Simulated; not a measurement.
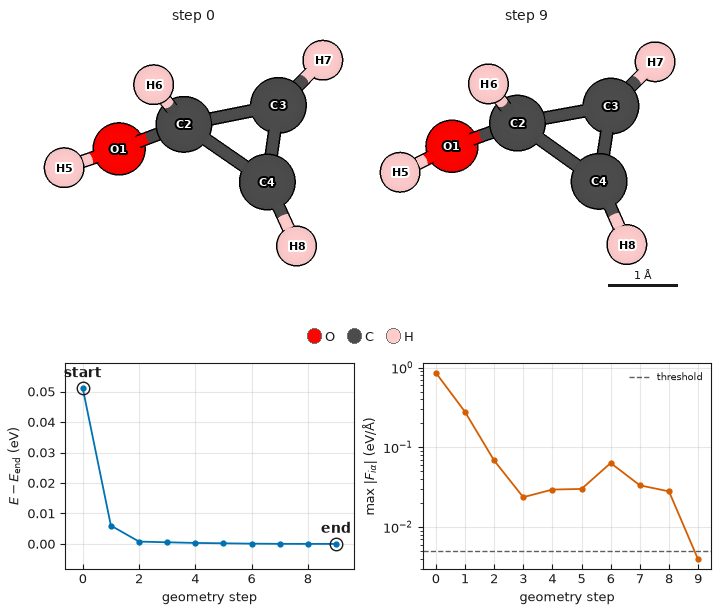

First and last geometry of a relaxation of C$_{3}$H$_{4}$O, with the history of the run. A ball-and-stick model, seen at a tilt.

The start comes from PBE-D4/def2-SVP.

Theory: RKS PBE0-D4/def2-TZVP.

Input
```yaml
crystal:
  periodic: [false, false, false]
  atoms:
    - {symbol: O, position_ang: [-0.621370, 0.889245, -1.134476]}
    - {symbol: C, position_ang: [-0.074765, 0.459380, 0.092355]}
    - {symbol: C, position_ang: [1.040581, -0.519424, 0.038012]}
    - {symbol: C, position_ang: [-0.111929, -0.993527, 0.466596]}
    - {symbol: H, position_ang: [-1.415572, 1.412090, -0.923029]}
    - {symbol: H, position_ang: [-0.095566, 1.249469, 0.876912]}
    - {symbol: H, position_ang: [2.081116, -0.699286, -0.258323]}
    - {symbol: H, position_ang: [-0.710395, -1.855147, 0.786253]}
basis:
  gaussian: {orbitals: def2-TZVP}
hamiltonian: {xc: pbe0, dispersion: d4}
relax: {f_tol: 0.005, max_steps: 150}
```

**Read the history and describe the run.**

It converged. H5 moves most after the best rigid fit: 0.080 Å. By element the largest moves are H 0.080 Å, O 0.043 Å, C 0.024 Å. Some distances before and after: C2–H6 1.114 → 1.092 Å, C3–C4 1.318 → 1.296 Å, C2–C4 1.501 → 1.481 Å, C3–H7 1.097 → 1.078 Å. The energy falls by 0.051 eV in 9 geometry steps. The largest force component goes from 0.87 to 0.0039 eV/Å.

Cost: a run of the PBE0-D4/def2-TZVP relaxation behind this (8 atoms in its input) needed 23 s of wall time on 2 threads of Intel Xeon Platinum 8375C. The command was `dft run in.yaml --threads 2 --pin off --events-out ev --progress --plain --max-ram 4352MiB`. The host was shared with other jobs. The program was a development build.
